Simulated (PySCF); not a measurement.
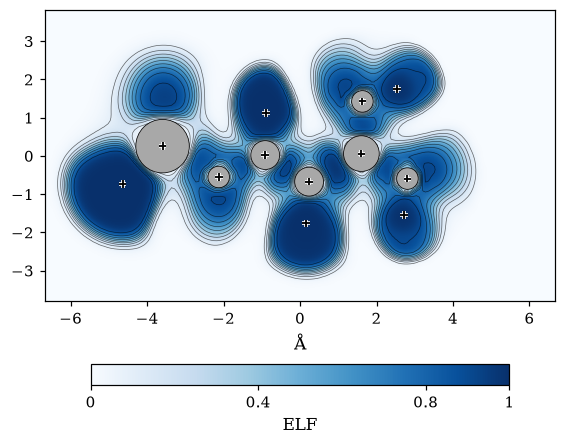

The electron localisation function on a plane through atoms (crosses mark nuclei in the plane; grey discs cover the cores).

Method: PySCF, PBE0/pcSseg-1, SCF density, gas phase, non-relativistic.

Candidates:
A. C7H12BNO (SMILES COC[BH2-][n+]1ccccc1)
B. C2H7BO3Si (SMILES OB(O)/C=C/O[SiH3])
C. C8H12OSi

### Which system is this?

Candidate B: C2H7BO3Si on the plane of atoms B2, O1 and H8, which holds O, B, C, Si and H. C–C (1.34 Å): the ELF peaks at about 0.95 between the atoms; a short, multiple covalent bond. C–O (1.35 Å): the ELF peaks at about 0.90 between the atoms; a shared but strongly polarised pair.

Run times: 3 timed runs behind this (PBE0/pcSseg-1 NMR shielding; inputs of 14 to 22 atoms) needed 22 to 66 s of wall time each, on one thread of Arm Neoverse V2. The hosts were shared with other jobs.
